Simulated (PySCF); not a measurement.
**NMR shielding calculation of C7H14SSi2**

- system: C7H14SSi2
- method: GIAO PBE0/6-31G* NMR shielding, non-relativistic, gas phase (PySCF 2.14.0)

The geometry comes from this level: GFN2-xTB. Figures and captions count atoms from 1; the log counts them from 0 in places.

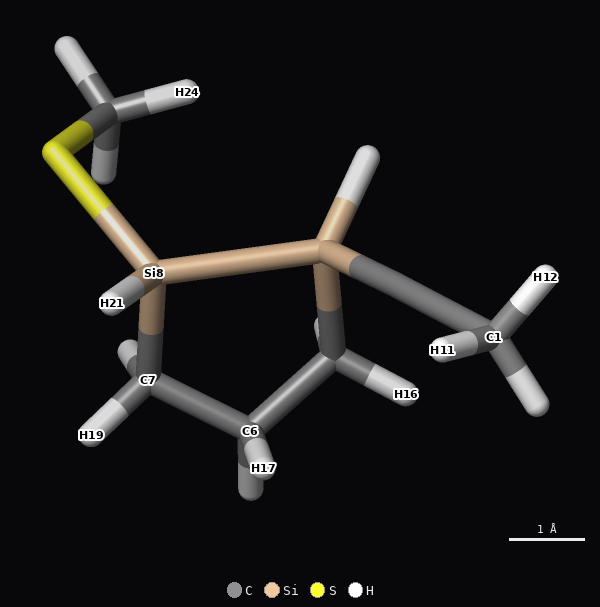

The structure (stick view, seen at a tilt; atoms are numbered from 1 in the order of the input). Bond lengths as drawn: C–C 1.21 to 1.53 Å, C–H 1.08 to 1.09 Å, C–S 1.82 Å, C–Si 1.84 to 1.92 Å, H–Si 1.46 to 1.47 Å, Si–Si 2.32 Å and S–Si 2.16 Å.

Input
```
{"job": {"xc": "PBE0", "basis": "6-31G*", "kind": "nmr", "pop": false}, "charge": 0, "multiplicity": 1}
C      4.703494    -0.065649     0.470221
C      3.312800     0.243103     0.228492
C      2.152398     0.502691     0.026849
Si     0.369672     0.863913    -0.271195
C     -0.205718    -0.056018    -1.853370
C     -0.681123    -1.459448    -1.471269
C     -1.731872    -1.418764    -0.360262
Si    -1.020233    -0.397523     1.099330
S     -2.574676     0.616226     2.214080
C     -3.215360     1.740795     0.933311
H      4.796427    -0.689400     1.359170
H      5.267566     0.854272     0.622579
H      5.121576    -0.599579    -0.383048
H      0.223108     2.320493    -0.438150
H     -1.030078     0.483144    -2.325544
H      0.586391    -0.128233    -2.598226
H      0.176404    -2.044225    -1.126316
H     -1.088394    -1.966894    -2.351307
H     -1.997162    -2.434717    -0.066065
H     -2.644784    -0.960634    -0.750235
H     -0.486579    -1.271520     2.142430
H     -3.650282     1.164886     0.122063
H     -3.982141     2.348636     1.401891
H     -2.413168     2.374208     0.566009
```

The first line tells a small driver script what to run in PySCF; the rest is the geometry in Å.

Machine: 1 CPU thread, shared host.

Command:
```bash
OMP_NUM_THREADS=1 python <driver script> task.json out
```

Log
```
coarse grid: 21160 points
cycle   1  E = -1251.5863165359  dE =  9.805e-01  |g| = 5.546e-01  |ddm| = 4.558e+00
cycle   2  E = -1251.5693909062  dE =  1.693e-02  |g| = 6.061e-01  |ddm| = 1.393e+00
cycle   3  E = -1251.6707507107  dE = -1.014e-01  |g| = 1.201e-01  |ddm| = 7.562e-01
cycle   4  E = -1251.6736891033  dE = -2.938e-03  |g| = 5.971e-02  |ddm| = 1.582e-01
cycle   5  E = -1251.6745788770  dE = -8.898e-04  |g| = 1.499e-02  |ddm| = 6.311e-02
cycle   6  E = -1251.6746418623  dE = -6.299e-05  |g| = 3.230e-03  |ddm| = 2.111e-02
cycle   7  E = -1251.6746448252  dE = -2.963e-06  |g| = 7.987e-04  |ddm| = 5.205e-03
final grid: 189264 points
cycle   8  E = -1251.5626843896  dE = -3.030e-05  |g| = 9.938e-03  |ddm| = 3.174e-02
cycle   9  E = -1251.5626693988  dE =  1.499e-05  |g| = 1.238e-02  |ddm| = 2.352e-02
cycle  10  E = -1251.5627116078  dE = -4.221e-05  |g| = 1.148e-03  |ddm| = 1.398e-02
cycle  11  E = -1251.5627119497  dE = -3.419e-07  |g| = 4.008e-04  |ddm| = 1.577e-03
cycle  12  E = -1251.5627119833  dE = -3.365e-08  |g| = 1.700e-04  |ddm| = 4.798e-04
cycle  13  E = -1251.5627119910  dE = -7.652e-09  |g| = 3.003e-05  |ddm| = 1.917e-04
cycle  14  E = -1251.5627119913  dE = -2.794e-10  |g| = 7.880e-06  |ddm| = 5.306e-05
```

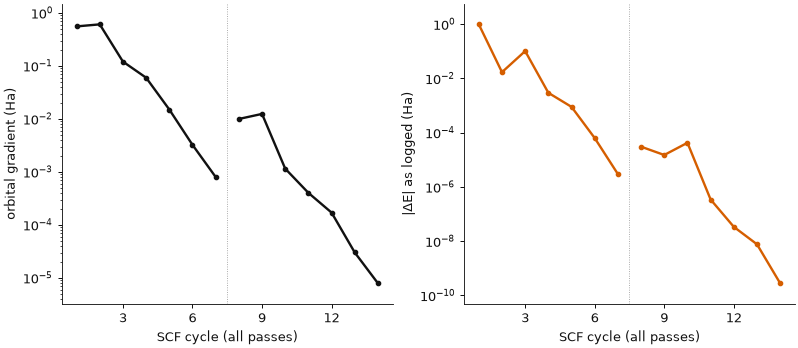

Convergence of the self-consistent field: orbital gradient and size of the energy change against the SCF cycle. The dotted line marks the change from a coarse to the final integration grid. The first 7 cycles use a coarse grid, the final grid takes over at cycle 8, and the field converges after 14 cycles in all.

```
converged SCF energy = -1251.5627119913

GIAO shielding tensors (ppm)
atom      isotropic    diamagn.    paramagn.     s11        s22        s33       span
  0 C      190.334     254.799     -64.465    182.364    182.675    205.963     23.599
  1 C       93.299     255.798    -162.498      5.211      9.962    264.725    259.513
  2 C      124.911     267.238    -142.327     44.944     57.924    271.864    226.920
  3 Si     468.664     886.943    -418.279    443.018    454.825    508.148     65.130
  4 C      177.156     248.733     -71.577    169.174    176.105    186.188     17.014
  5 C      172.414     245.835     -73.421    157.141    177.636    182.464     25.322
  6 C      178.634     248.642     -70.008    158.146    177.590    200.167     42.021
  7 Si     398.807     882.040    -483.234    325.978    433.528    436.914    110.937
  8 S      727.503    1056.443    -328.940    651.837    663.216    867.456    215.619
  9 C      183.512     254.129     -70.617    172.812    178.676    199.047     26.235
 10 H       30.543      29.936       0.607     25.607     29.406     36.614     11.008
 11 H       30.526      27.440       3.086     25.654     28.952     36.972     11.318
 12 H       30.585      28.997       1.587     25.721     29.257     36.776     11.055
 13 H       27.647      30.808      -3.161     23.535     26.709     32.696      9.162
 14 H       31.785      31.852      -0.067     27.927     29.364     38.066     10.139
 15 H       30.980      31.013      -0.032     26.309     28.497     38.135     11.826
 16 H       30.842      32.076      -1.234     26.661     29.111     36.755     10.094
 17 H       30.014      30.620      -0.606     23.935     28.489     37.617     13.682
 18 H       30.993      30.365       0.628     25.752     29.005     38.221     12.469
 19 H       31.624      32.032      -0.407     26.773     30.884     37.216     10.443
 20 H       27.366      31.049      -3.683     23.739     25.710     32.651      8.912
 21 H       30.633      31.746      -1.113     25.150     29.797     36.952     11.802
 22 H       30.560      29.638       0.922     24.569     27.574     39.538     14.969
 23 H       30.753      31.837      -1.085     25.208     30.218     36.831     11.623
```

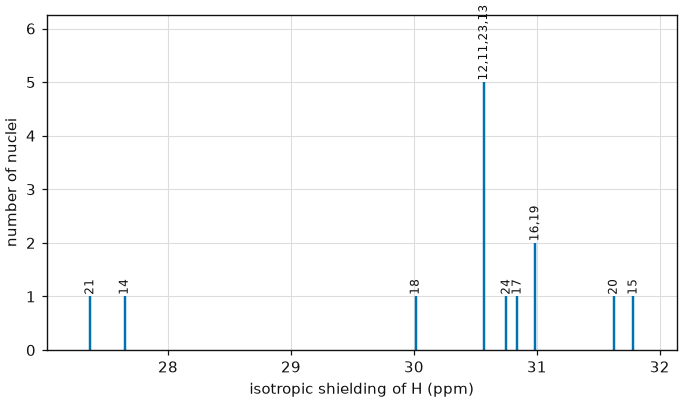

Isotropic shieldings of the hydrogen nuclei in this fixed geometry, labelled by atom number; shielding grows to the right, so chemical shift grows to the left. The least shielded is H21 (27.4 ppm), the most shielded H15 (31.8 ppm).

Summary

- outcome: converged
- total energy: −1251.562712 hartree
- HOMO: −6.22 eV
- LUMO: −0.19 eV
- dipole moment: 2.64 D
- isotropic shielding, C: 93.3 to 190.3 ppm
- isotropic shielding, Si: 398.8 to 468.7 ppm
- isotropic shielding, S: 727.5 ppm
- isotropic shielding, H: 27.4 to 31.8 ppm
- wall time: 27 s
- peak memory: 0.94 GiB

Hardware: one thread of Intel Xeon 6975P-C. The machine was shared with other jobs.
